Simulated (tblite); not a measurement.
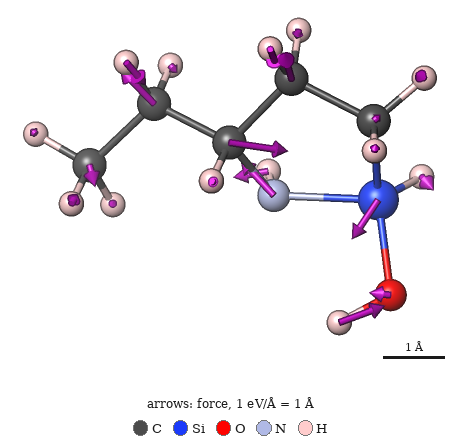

Starting geometry of C5H13NOSi with the computed forces as purple arrows. A ball-and-stick model, seen at a tilt.

These are results of GFN2-xTB geometry optimisation, gas phase (tblite), not measurements. 

Question: What follows when this structure is relaxed?

Answer: It isn't relaxed: the largest force vector, on a C atom, is 1.05 eV/Å. The final displacements have little in common with the starting forces (cosine between the two patterns 0.15). After 118 geometry steps the energy has fallen by 8.37 kcal/mol. The largest move after the best rigid fit is that of an H atom, 1.34 Å. Largest moves by element: H 1.34 Å, O 0.76 Å, N 0.34 Å, C 0.22 Å, Si 0.18 Å. Some distances before and after: C–N 1.488 → 1.451 Å, N–Si 1.744 → 1.713 Å, C–H 1.116 → 1.092 Å, H–O 0.976 → 0.954 Å. Among the angles between lasting bonds that change: Si–N–H 105.8° → 126.0°, O–Si–H 115.2° → 99.8°, N–Si–H 108.1° → 119.7°. Among other motions, torsion angles change about O–Si by about 40°. Cost: 1.7 s on 1 thread of Arm Neoverse N1, on a shared host.
